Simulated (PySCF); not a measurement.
**OF2: geometry relaxation**

OF2 (oxygen difluoride), computed with mPW1PW91/ANO-R1, RKS (PySCF 2.14.0).

The run did not end well. The atoms were displaced at random from an optimised geometry. Figures and captions count atoms from 1; the log counts them from 0 in places.

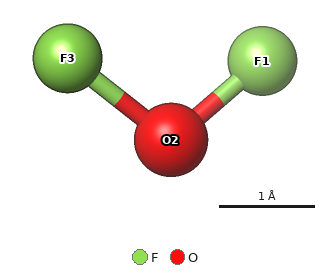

Fig. 1: The structure as given in the input (ball-and-stick view, seen at an oblique angle; atoms are numbered from 1 in the order of the input).

Outcome:

| quantity | value |
| --- | --- |
| outcome | stopped at the time limit |
| basis functions | 42 |
| hardware | 1 thread of Intel Xeon @ 2.50GHz (Skylake/Cascade Lake), 189 GiB of memory available, shared host |
| wall time | 3.8 min |
| peak memory | 0.35 GiB |

What went wrong:

The run was cut off by its time limit, so the output is incomplete.

Input file (run.py):
```python
from pyscf import gto, dft
from pyscf.geomopt.geometric_solver import kernel as optimise

molecule = gto.Mole()
molecule.atom = 'start.xyz'
molecule.basis = 'ano-r1'
molecule.max_memory = 1860
molecule.charge = 0
molecule.verbose = 3
molecule.build()

mf = dft.RKS(molecule, xc='mpw1pw')
converged, mol_eq = optimise(mf, maxsteps=100, convergence_set='GAU_TIGHT')
print('converged:', converged)
print(mol_eq.tostring())

mf.reset(mol_eq)
molecule = mol_eq
mf.kernel()
e_tot = mf.e_tot
print(f'total energy: {e_tot:.8f} hartree')
```

File start.xyz:
```
3

F      1.026965    -0.339558     0.427700
O      0.091449     0.500689     0.003809
F     -0.910308    -0.354548    -0.500983
```

Run as:
```bash
OMP_NUM_THREADS=1 python run.py
```

Log:
```
#|     Arguments passed to driver run_optimizer():      |#
convergence_set           GAU_TIGHT
customengine              <pyscf.geomopt.geometric_solver.PySCFEngine object>
maxiter                   100
----------------------------------------------------------
Custom engine selected.
Bonds will be generated from interatomic distances less than 1.20 times sum of covalent radii
9 internal coordinates being used (instead of 9 Cartesians)
Internal coordinate system (atoms numbered from 1):
Distance 1-2
Distance 2-3
Angle 1-2-3
Translation-X 1-3
Translation-Y 1-3
Translation-Z 1-3
Rotation-A 1-3
Rotation-B 1-3
Rotation-C 1-3
<class 'geometric.internal.Distance'> : 2
<class 'geometric.internal.Angle'> : 1
<class 'geometric.internal.TranslationX'> : 1
<class 'geometric.internal.TranslationY'> : 1
<class 'geometric.internal.TranslationZ'> : 1
<class 'geometric.internal.RotationA'> : 1
<class 'geometric.internal.RotationB'> : 1
<class 'geometric.internal.RotationC'> : 1
> ===== Optimization Info: ====
> Job type: Energy minimization
> Maximum number of optimization cycles: 100
> Initial / maximum trust radius (Angstrom): 0.100 / 0.300
> Convergence Criteria:
> Will converge when all 5 criteria are reached:
>  |Delta-E| < 1.00e-06
>  RMS-Grad  < 1.00e-05
>  Max-Grad  < 1.50e-05
>  RMS-Disp  < 4.00e-05
>  Max-Disp  < 6.00e-05
> === End Optimization Info ===

Geometry optimization cycle 1
Cartesian coordinates (Angstrom)
 Atom        New coordinates             dX        dY        dZ
   F   1.026965  -0.339558   0.427700    0.000000  0.000000  0.000000
   O   0.091449   0.500689   0.003809    0.000000  0.000000  0.000000
   F  -0.910308  -0.354548  -0.500983    0.000000  0.000000  0.000000

WARN: Mole.unit (angstrom) is changed to Bohr

converged SCF energy = -274.661465195059
--------------- RKS_Scanner gradients ---------------
         x                y                z
0 F    -0.0369380877     0.0292253137    -0.0168901218
1 O     0.0369355864    -0.0255253207     0.0169674477
2 F     0.0000035131    -0.0036660619    -0.0000933143
----------------------------------------------
cycle 1: E = -274.661465195  dE = -274.661  norm(grad) = 0.069433
Step    0 : Gradient = 4.009e-02/5.004e-02 (rms/max) Energy = -274.6614651951
Hessian Eigenvalues: 5.00000e-02 5.00000e-02 5.00000e-02 ... 2.50000e-01 4.39097e-01 6.02235e-01

Geometry optimization cycle 2
Cartesian coordinates (Angstrom)
 Atom        New coordinates             dX        dY        dZ
   F   1.060626  -0.344617   0.444567    0.033661 -0.005059  0.016867
   O   0.076315   0.497829  -0.003414   -0.015134 -0.002860 -0.007223
   F  -0.928868  -0.347707  -0.510119   -0.018560  0.006841 -0.009136
converged SCF energy = -274.664034587612
--------------- RKS_Scanner gradients ---------------
         x                y                z
0 F    -0.0078367301     0.0099256096    -0.0034949213
1 O     0.0141515110    -0.0077482081     0.0065694534
2 F    -0.0063167986    -0.0021373732    -0.0030843155
----------------------------------------------
cycle 2: E = -274.664034588  dE = -0.00256939  norm(grad) = 0.0230128
Step    1 : Displace = 2.712e-02/3.783e-02 (rms/max) Trust = 1.000e-01 (=) Grad = 1.329e-02/1.742e-02 (rms/max) E (change) = -274.6640345876 (-2.569e-03) Quality = 1.169
Hessian Eigenvalues: 4.99976e-02 5.00000e-02 5.00000e-02 ... 2.69066e-01 3.70842e-01 5.27417e-01

Geometry optimization cycle 3
Cartesian coordinates (Angstrom)
 Atom        New coordinates             dX        dY        dZ
   F   1.057483  -0.355568   0.443522   -0.003143 -0.010951 -0.001045
   O   0.066411   0.509907  -0.007712   -0.009904  0.012077 -0.004298
   F  -0.915745  -0.350576  -0.504317    0.013123 -0.002869  0.005802
converged SCF energy = -274.664435417109
--------------- RKS_Scanner gradients ---------------
         x                y                z
0 F    -0.0015199761    -0.0002930465    -0.0007681477
1 O     0.0022047347     0.0025397387     0.0011338760
2 F    -0.0007017093    -0.0022241181    -0.0003821331
----------------------------------------------
cycle 3: E = -274.664435417  dE = -0.000400829  norm(grad) = 0.00460089
Step    2 : Displace = 1.421e-02/1.661e-02 (rms/max) Trust = 1.414e-01 (+) Grad = 2.656e-03/3.549e-03 (rms/max) E (change) = -274.6644354171 (-4.008e-04) Quality = 0.973
Hessian Eigenvalues: 4.99829e-02 5.00000e-02 5.00000e-02 ... 2.87920e-01 3.52998e-01 5.26539e-01

Geometry optimization cycle 4
Cartesian coordinates (Angstrom)
 Atom        New coordinates             dX        dY        dZ
   F   1.061591  -0.354424   0.446350    0.004107  0.001144  0.002828
   O   0.064648   0.505900  -0.008598   -0.001764 -0.004006 -0.000886
   F  -0.917550  -0.348582  -0.505709   -0.001805  0.001993 -0.001392
converged SCF energy = -274.664461222684
--------------- RKS_Scanner gradients ---------------
         x                y                z
0 F     0.0001152751    -0.0000756429     0.0000284401
1 O     0.0001278779     0.0002809371     0.0000702888
2 F    -0.0002611720    -0.0001778246    -0.0001137719
----------------------------------------------
cycle 4: E = -274.664461223  dE = -2.58056e-05  norm(grad) = 0.000482508
Step    3 : Displace = 4.230e-03/4.707e-03 (rms/max) Trust = 2.000e-01 (+) Grad = 2.786e-04/3.358e-04 (rms/max) E (change) = -274.6644612227 (-2.581e-05) Quality = 1.032
Hessian Eigenvalues: 4.98016e-02 4.99998e-02 5.00000e-02 ... 2.79350e-01 3.50799e-01 5.34059e-01

Geometry optimization cycle 5
Cartesian coordinates (Angstrom)
 Atom        New coordinates             dX        dY        dZ
   F   1.061491  -0.354498   0.446985   -0.000099 -0.000074  0.000635
   O   0.064621   0.505492  -0.008561   -0.000027 -0.000408  0.000036
   F  -0.916832  -0.349004  -0.505884    0.000718 -0.000422 -0.000175
converged SCF energy = -274.664461377014
--------------- RKS_Scanner gradients ---------------
         x                y                z
0 F     0.0000432280    -0.0000247048    -0.0000043304
1 O    -0.0000081424     0.0000605087    -0.0000015722
2 F    -0.0000533244    -0.0000085281    -0.0000091828
----------------------------------------------
cycle 5: E = -274.664461377  dE = -1.5433e-07  norm(grad) = 9.60644e-05
Step    4 : Displace = 2.033e-04/2.804e-04 (rms/max) Trust = 2.828e-01 (+) Grad = 5.546e-05/6.107e-05 (rms/max) E (change) = -274.6644613770 (-1.543e-07) Quality = 0.834
Hessian Eigenvalues: 3.20128e-02 4.99997e-02 5.00000e-02 ... 3.04524e-01 3.55906e-01 5.10299e-01

Geometry optimization cycle 6
Cartesian coordinates (Angstrom)
 Atom        New coordinates             dX        dY        dZ
   F   1.061434  -0.354616   0.448076   -0.000057 -0.000118  0.001091
   O   0.064750   0.504947  -0.008414    0.000129 -0.000546  0.000147
   F  -0.915906  -0.349834  -0.506297    0.000925 -0.000830 -0.000412
converged SCF energy = -274.664461361403
--------------- RKS_Scanner gradients ---------------
         x                y                z
0 F    -0.0000190266     0.0000192979    -0.0000329790
1 O    -0.0000400602    -0.0000558192    -0.0000203688
2 F     0.0000406746     0.0000636390     0.0000382090
----------------------------------------------
cycle 6: E = -274.664461361  dE = 1.56103e-08  norm(grad) = 0.000118835
Step    5 : Displace = 1.051e-04/1.395e-04 (rms/max) Trust = 3.000e-01 (+) Grad = 6.861e-05/8.464e-05 (rms/max) E (change) = -274.6644613614 (+1.561e-08) Quality = -0.214
Poor-quality step dominated by net translation/rotation detected; will project out net forces and torques past this point.
Hessian Eigenvalues: 7.64030e-03 4.99996e-02 5.00000e-02 ... 3.02753e-01 3.59771e-01 8.63757e-01

Geometry optimization cycle 7
Cartesian coordinates (Angstrom)
 Atom        New coordinates             dX        dY        dZ
   F   1.061424  -0.354788   0.449622   -0.000009 -0.000172  0.001546
   O   0.064967   0.504241  -0.008191    0.000217 -0.000706  0.000224
   F  -0.914722  -0.351026  -0.506917    0.001185 -0.001192 -0.000620
converged SCF energy = -274.664461328318
--------------- RKS_Scanner gradients ---------------
         x                y                z
0 F    -0.0000545515     0.0000424919    -0.0000495100
1 O    -0.0000496447    -0.0001101207    -0.0000266560
2 F     0.0000855792     0.0000945928     0.0000609490
----------------------------------------------
cycle 7: E = -274.664461328  dE = 3.30855e-08  norm(grad) = 0.000206206
Step    6 : Displace = 5.655e-05/7.237e-05 (rms/max) Trust = 5.256e-05 (-) Grad = 1.172e-04/1.382e-04 (rms/max) E (change) = -274.6644613283 (+3.309e-08) Quality = -0.289
Hessian Eigenvalues: 2.15939e-02 4.99999e-02 5.00000e-02 ... 2.95808e-01 3.56030e-01 7.95366e-01

Geometry optimization cycle 8
Cartesian coordinates (Angstrom)
 Atom        New coordinates             dX        dY        dZ
   F   1.061448  -0.354789   0.449632    0.000023 -0.000001  0.000010
   O   0.064975   0.504253  -0.008187    0.000008  0.000012  0.000004
   F  -0.914754  -0.351035  -0.506931   -0.000033 -0.000009 -0.000015
converged SCF energy = -274.66446134451
--------------- RKS_Scanner gradients ---------------
         x                y                z
0 F    -0.0000370735     0.0000311593    -0.0000415128
1 O    -0.0000428556    -0.0000809296    -0.0000225261
2 F     0.0000613210     0.0000767592     0.0000488244
----------------------------------------------
cycle 8: E = -274.664461345  dE = -1.61926e-08  norm(grad) = 0.000158109
Step    7 : Displace = 2.728e-05/3.654e-05 (rms/max) Trust = 2.628e-05 (-) Grad = 8.891e-05/1.058e-04 (rms/max) E (change) = -274.6644613445 (-1.619e-08) Quality = 1.367
Hessian Eigenvalues: 2.16585e-02 4.99999e-02 5.00000e-02 ... 2.72064e-01 3.44262e-01 4.56505e-01

Geometry optimization cycle 9
Cartesian coordinates (Angstrom)
 Atom        New coordinates             dX        dY        dZ
   F   1.061479  -0.354791   0.449647    0.000031 -0.000002  0.000015
   O   0.064989   0.504273  -0.008179    0.000015  0.000020  0.000007
   F  -0.914800  -0.351052  -0.506954   -0.000046 -0.000017 -0.000022
converged SCF energy = -274.664461361176
--------------- RKS_Scanner gradients ---------------
         x                y                z
0 F    -0.0000171597     0.0000170145    -0.0000322808
1 O    -0.0000246808    -0.0000367092    -0.0000124596
2 F     0.0000232481     0.0000467179     0.0000295296
----------------------------------------------
cycle 9: E = -274.664461361  dE = -1.66659e-08  norm(grad) = 8.56328e-05
```

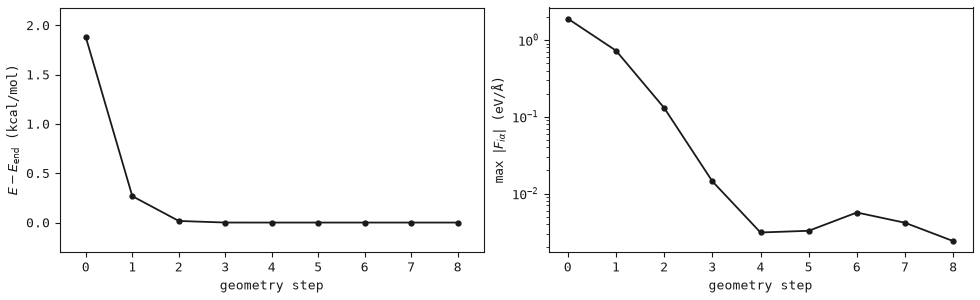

Fig. 2: Progress of the relaxation, step by step (steps are counted from 0).

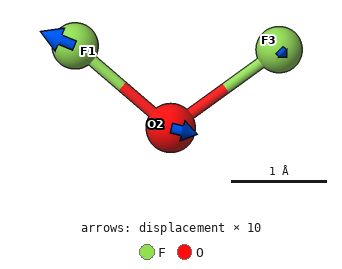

Fig. 3: The starting structure with the displacements as blue arrows, magnified 10 times (ball-and-stick view, seen on its broad side). The two geometries are laid on each other by the best rigid fit. The run was cut off at its time limit before the relaxation converged, so the last structure is only a point on the way. The largest move after the best rigid fit is that of F1, 0.041 Å. Largest moves by element: F 0.041 Å, O 0.030 Å. Among the contacts that change: F1–O2 1.327 → 1.393 Å, O2–F3 1.411 → 1.393 Å. The energy falls by 1.88 kcal/mol in 8 geometry steps. The largest force component goes from 1.9 to 0.0024 eV/Å. (Atoms are counted from 1 in the order of the input.)

```
Step    8 : Displace = 3.973e-05/5.374e-05 (rms/max) Trust = 3.717e-05 (+) Grad = 4.499e-05/5.358e-05 (rms/max) E (change) = -274.6644613612 (-1.667e-08) Quality = 1.240
Hessian Eigenvalues: 2.16583e-02 4.99998e-02 5.00000e-02 ... 2.96058e-01 3.46243e-01 4.23637e-01

Geometry optimization cycle 10
Cartesian coordinates (Angstrom)
 Atom        New coordinates             dX        dY        dZ
   F   1.061509  -0.354785   0.449666    0.000030  0.000006  0.000019
   O   0.065002   0.504293  -0.008174    0.000013  0.000020  0.000006
   F  -0.914839  -0.351084  -0.506976   -0.000039 -0.000032 -0.000022
converged SCF energy = -274.66446136877
```

Trajectory as extended XYZ (Å, eV, eV/Å), 9 frames, from step=0 to step=8:
```
3
Properties=species:S:1:pos:R:3:forces:R:3 step=0 energy=-7473.91922
F     1.0270   -0.3396    0.4277    1.8994  -1.5028   0.8685
O     0.0914    0.5007    0.0038   -1.8993   1.3126  -0.8725
F    -0.9103   -0.3545   -0.5010   -0.0002   0.1885   0.0048
3
Properties=species:S:1:pos:R:3:forces:R:3 step=1 energy=-7473.98913
F     1.0606   -0.3446    0.4446    0.4030  -0.5104   0.1797
O     0.0763    0.4978   -0.0034   -0.7277   0.3984  -0.3378
F    -0.9289   -0.3477   -0.5101    0.3248   0.1099   0.1586
3
Properties=species:S:1:pos:R:3:forces:R:3 step=2 energy=-7474.00004
F     1.0575   -0.3556    0.4435    0.0782   0.0151   0.0395
O     0.0664    0.5099   -0.0077   -0.1134  -0.1306  -0.0583
F    -0.9157   -0.3506   -0.5043    0.0361   0.1144   0.0197
3
Properties=species:S:1:pos:R:3:forces:R:3 step=3 energy=-7474.00074
F     1.0616   -0.3544    0.4464   -0.0059   0.0039  -0.0015
O     0.0646    0.5059   -0.0086   -0.0066  -0.0144  -0.0036
F    -0.9175   -0.3486   -0.5057    0.0134   0.0091   0.0059
3
Properties=species:S:1:pos:R:3:forces:R:3 step=4 energy=-7474.00075
F     1.0615   -0.3545    0.4470   -0.0022   0.0013   0.0002
O     0.0646    0.5055   -0.0086    0.0004  -0.0031   0.0001
F    -0.9168   -0.3490   -0.5059    0.0027   0.0004   0.0005
3
Properties=species:S:1:pos:R:3:forces:R:3 step=5 energy=-7474.00075
F     1.0614   -0.3546    0.4481    0.0010  -0.0010   0.0017
O     0.0648    0.5049   -0.0084    0.0021   0.0029   0.0010
F    -0.9159   -0.3498   -0.5063   -0.0021  -0.0033  -0.0020
3
Properties=species:S:1:pos:R:3:forces:R:3 step=6 energy=-7474.00075
F     1.0614   -0.3548    0.4496    0.0028  -0.0022   0.0025
O     0.0650    0.5042   -0.0082    0.0026   0.0057   0.0014
F    -0.9147   -0.3510   -0.5069   -0.0044  -0.0049  -0.0031
3
Properties=species:S:1:pos:R:3:forces:R:3 step=7 energy=-7474.00075
F     1.0614   -0.3548    0.4496    0.0019  -0.0016   0.0021
O     0.0650    0.5043   -0.0082    0.0022   0.0042   0.0012
F    -0.9148   -0.3510   -0.5069   -0.0032  -0.0039  -0.0025
3
Properties=species:S:1:pos:R:3:forces:R:3 step=8 energy=-7474.00075
F     1.0615   -0.3548    0.4496    0.0009  -0.0009   0.0017
O     0.0650    0.5043   -0.0082    0.0013   0.0019   0.0006
F    -0.9148   -0.3511   -0.5070   -0.0012  -0.0024  -0.0015
```
